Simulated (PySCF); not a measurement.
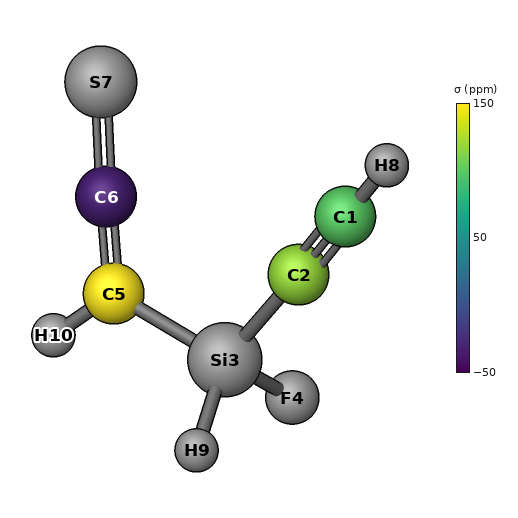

Atoms are coloured by their isotropic NMR shieldings (C only, the others grey). The computed structure is the end point of a PBE0-D3(BJ)/def2-SVP optimisation. No frequency run is at hand to confirm it as a minimum. Method: GIAO PBE0/cc-pVDZ NMR shielding, non-relativistic, gas phase (PySCF 2.14.0).

**Which C atom is the most shielded (lowest chemical shift)?**

C5 (148.5 ppm).

**Which C atom is the least shielded (highest chemical shift)?**

C6 (−31.9 ppm).

**How wide is the range of C shifts?**

180.4 ppm.

List the isotropic NMR shieldings of the C atoms.

```tsv
atom	σ (ppm)
C1	98.6
C2	119.0
C5	148.5
C6	−31.9
```

Time and hardware: the PBE0/cc-pVDZ NMR shielding run behind this (10 atoms in its input) took 14 s of wall time on one thread of Arm Neoverse V1, with a peak memory of 0.66 GiB. The host was shared with other jobs.
